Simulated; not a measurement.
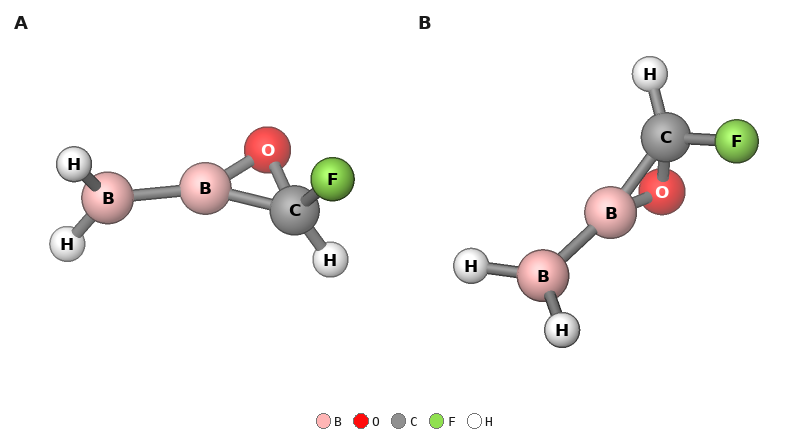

Distant atoms are faded towards the background colour. The geometry was computed by an optimisation with PBE-D4/def2-SVP. No frequency run is at hand to confirm it as a minimum.

**Can A be turned into B by a rotation alone?**

No. They are enantiomers, mirror images that no rotation superimposes: A is BB1O[C@H]1F (S), B is BB1O[C@@H]1F (R). Their energies are equal.

Time and hardware: the run behind this (8 atoms in its input) took 22 s of wall time on 2 threads of Arm Neoverse V1. The host was shared, and the program was a development build.
